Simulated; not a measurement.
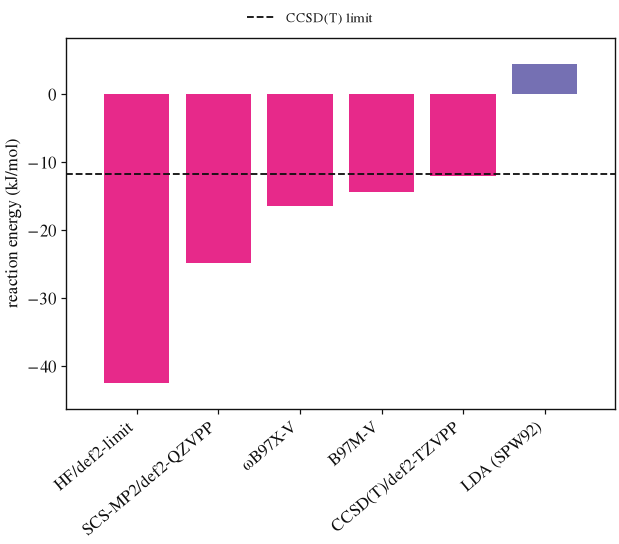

Electronic reaction energy of GaSiPH₆O (OP[SiH2][GaH2]) + CH₄O (CO) → CH₅GaO (C[O][GaH2]) + SiPH₅O (OP[SiH3]) (SMILES in brackets) at several levels (functionals in def2-TZVPP unless a basis is named), isolated molecules at PBE0-D4 triple-zeta geometries, minima by their frequencies, no zero-point or thermal terms. The line is frozen-core CCSD(T) at the basis limit (MP2 extrapolated from triple and quadruple zeta, plus CCSD(T) less MP2 in a smaller set). The distance of SCS-MP2/def2-QZVPP and CCSD(T)/def2-TZVPP to the limit includes basis error.

### What range do the values span, the line included?

From −42.5 kJ/mol (HF/def2-limit) to 4.5 kJ/mol (LDA (SPW92)).

### Give the values.

| level | kJ/mol | less CCSD(T) limit |
| --- | --- | --- |
| HF/def2-limit | −42.5 | −30.8 |
| SCS-MP2/def2-QZVPP | −24.9 | −13.2 |
| ωB97X-V | −16.4 | −4.7 |
| B97M-V | −14.3 | −2.7 |
| CCSD(T)/def2-TZVPP | −12.1 | −0.4 |
| LDA (SPW92) | 4.5 | 16.2 |
| CCSD(T) limit | −11.7 | 0.0 |

Known limits of this run: no scalar relativity up to krypton; outer-core shells are correlated without core-valence functions, which makes the correlated values less sure; one conformer of each flexible molecule.
